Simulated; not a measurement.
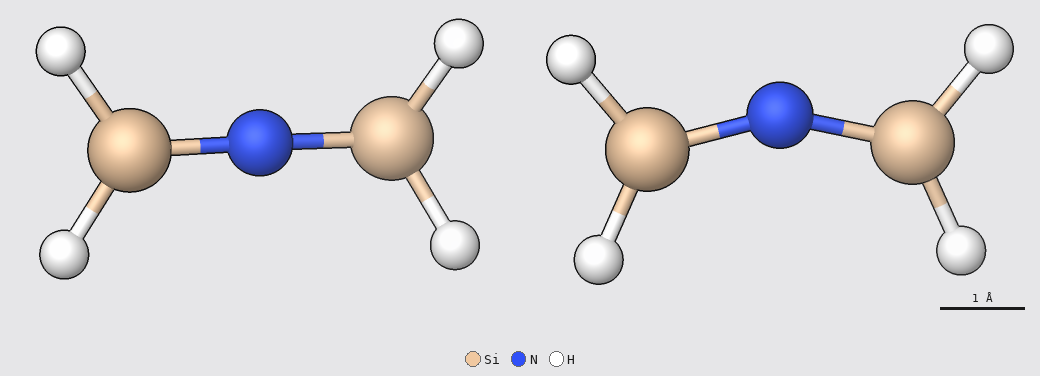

Two geometries of Si₂NH₄ (multiplicity 2), drawn at one scale. One is the start of a relaxation, the other its converged end. A ball-and-stick model, seen at a tilt.

Method: UKS PBE0-D4/def2-TZVP. Set-up: force threshold 0.005 eV/Å; at most 200 steps.

### Which of the two is the end point?

The left one is the relaxed one. The largest move after the best rigid fit is that of the N atom, 0.35 Å. Largest moves by element: N 0.35 Å, Si 0.28 Å, H 0.22 Å. Near-neighbour distances that change, for instance: N–Si 1.648 → 1.588 Å, H–Si 1.454 → 1.488 Å. Bond angles that change, for instance: Si–N–Si 153.6° → 174.4°, N–Si–H 127.0° → 116.9°, N–Si–H 116.3° → 122.8°. After 34 accepted moves (39 points after the start) the energy has fallen by 0.140 eV. The largest force component goes from 1.5 to 0.0042 eV/Å. The line search rejected the trial steps at points 17, 19, 23, 25, 32 of the run, counted from 0.

Cost: the PBE0-D4/def2-TZVP relaxation behind this (7 atoms in its input) took 67 s of wall time on 2 threads of Intel Xeon 6975P-C. Launch command: `dft run in.yaml --threads 2 --pin off --events-out ev --progress --plain --max-ram 4352MiB`. The host was shared, and the program was a development build.
